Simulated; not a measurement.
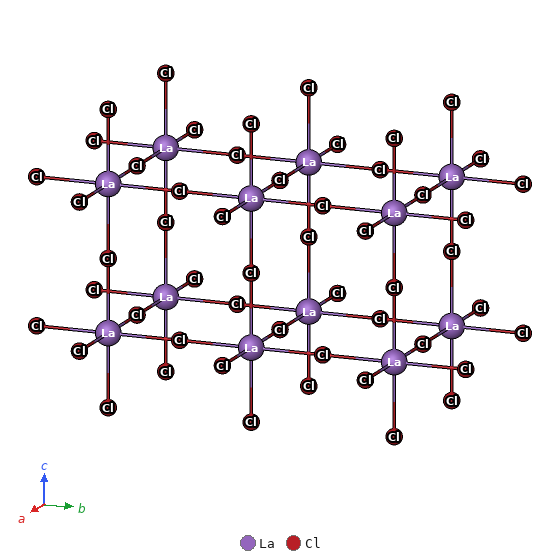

System LaCl₃ (space group Pm-3m, No. 221); source of the atomic positions: the input geometry of an electronic-structure calculation (not necessarily at equilibrium); the starting structure was generated, so it need not be a known form of this composition.

Bonds are taken as Cl–La below 3.2 Å. Atoms with one bond or none are removed and atoms with two bonds are replaced by edges, until no such atom is left.

**What kind of net remains, and which atoms are its nodes?**

A uninodal 6-connected, three-periodic net: La is a 6-connected node. Cl becomes part of the edges.

**Name the underlying net.**

It is the pcu net, known from NaCl, ReO3 and the B-X framework of perovskite.

**Is the net interpenetrated?**

It is a single net, without interpenetration.

**Give the first five terms of the coordination sequence (nodes one, two, three … edges away).**

La: 6, 18, 38, 66, 102.

Cost: the PBEsol single point behind this (4 atoms in its input) took 2.5 s on 4 threads (processor not recorded). The program was a development build.
